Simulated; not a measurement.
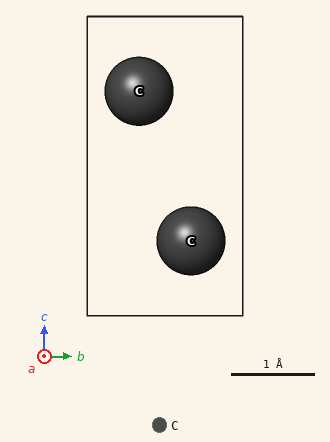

**Figure 1.** The structure as given in the input (ball-and-stick view of the cell of the calculation, along the a axis). An atom can appear more than once, as a periodic image.

# C: single-point calculation

System: C (P6₃/mmc, 2 atoms in the cell).
Method: DFT, PBE, all-electron datasets made for the crystal.

Input
```yaml
crystal:
  lattice:
    - [2.1719796404, 0.0, 0.0]
    - [-1.0859898202, 1.8809895451, 0.0]
    - [0.0, 0.0, 3.6109407222]
  atoms:
    - { symbol: C, position: [0.3333333333, 0.6666666667, 0.25] }
    - { symbol: C, position: [0.6666666667, 0.3333333333, 0.75] }
kpoints:
  mp_grid: { grid: [17, 17, 9] }
scf:
  occupations: { method: fermi_dirac, width: 0.3 }
  n_extra_bands: 0
  max_iter: 60
hamiltonian:
  xc: pbe
  pseudopotentials: { kind: all_electron, datasets: crystal }
output:
  forces: true
  stress: true
  eigenvalues: true
  efg: { contact_densities: true }
```

Machine: 1 thread of Arm Neoverse V1, 24 GiB of memory available, shared host.

Launched with:
```bash
dft run input.yaml --threads 1 --pin off --max-ram 2048MiB --backend cpu --events-out ev --progress --plain --runs-dir out
```

What the program printed
```
Error: inconsistent input (scf.n_extra_bands, scf.occupations.method): n_bands = 4 leaves no empty band above the 4 bands per channel that the deck's 8 electrons occupy, and the occupations search for the Fermi level (a smearing at a finite width, or tetrahedra): a level found among occupied bands alone can fill a metal as an insulator; raise scf.n_extra_bands until at least 5 bands are solved (omitted, it auto-derives to 10) (see scf.n_extra_bands in the input reference)
```

What the run reported

| quantity | value |
| --- | --- |
| outcome | refused by the program |
| space group (tolerance 0.01 Å) | P6₃/mmc (194) |

Diagnosis

The input was spoiled on purpose: too few bands (`scf.n_extra_bands` and `scf.occupations`). Smearing needs empty bands above the Fermi level. The program refused the input: “inconsistent input (scf.n_extra_bands, scf.occupations.method): n_bands = 4 leaves no empty band above the 4 bands per channel that the deck's 8 electrons occupy, and the occupations search for the Fermi level (a smearing at a finite width, or tetrahedra): a level found among occupied bands alone can fill a metal as an insulator …”

Run time: the run behind this (2 atoms in its input) lasted 0.16 s of wall time on one thread of Arm Neoverse V1. The machine was shared with other jobs. The program was a development build.
